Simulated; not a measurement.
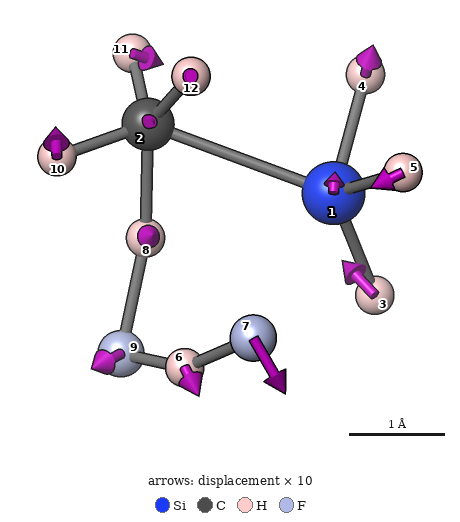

A saddle-point search of CH8F2Si. The starting structure is drawn; purple arrows show the displacements, 10 times their true length. The two geometries are superimposed by the best rigid fit.

A ball-and-stick model, seen face on.

The reaction that was planned forms Si1–F7, H6–F9, C2–H8 and breaks Si1–C2, H6–F7, H8–F9 (atoms numbered from 1 in input order).

Theory: RKS PBE0-D4/def2-TZVP.

What happened in the run?

Answer. The search converged after 12 steps with a largest force component of 0.00036 eV/Å and a curvature of −10.38 eV/Å² along the mode that it followed. F7 moves most after the best rigid fit: 0.070 Å. Largest moves by element: F 0.070 Å, H 0.057 Å, Si 0.025 Å, C 0.016 Å. Some distances before and after: Si1–F7 2.021 → 2.074 Å, H8–F9 1.266 → 1.293 Å, H6–F9 1.157 → 1.173 Å, C2–H8 1.305 → 1.292 Å. The run took roughly 6 core-minutes on a shared host.
